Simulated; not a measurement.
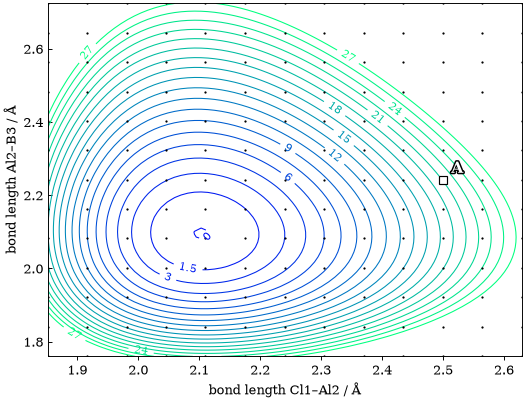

AlBClHSe, SMILES [Cl][AlH][B]=[Se]. Coordinates scanned: (1) bond length Cl1–Al2; (2) bond length Al2–B3. Nothing is relaxed (all other coordinates rigid). The grid has 13 × 13 points. Points are written as (first, second). All energies are given in kcal/mol relative to the lowest grid point. Computed with an electronic-structure code, RKS PBE0-D4/def2-SVP.

Drawn: contour lines labelled in kcal/mol (none above 27), dots at the grid points, the point A. Between grid points the surface is interpolated.

**Which way does the force act at A, and how strong is it?**

A, at (2.500 Å, 2.242 Å), is not a stationary point. The computed force is 71 kcal/mol for each Å towards smaller values of bond length Cl1–Al2 and 33 kcal/mol for each Å towards smaller values of bond length Al2–B3.

The run behind this (5 atoms in its input) needed 13 min (wall time) on one thread of Arm Neoverse V1. The host was shared, and the program was a development build.
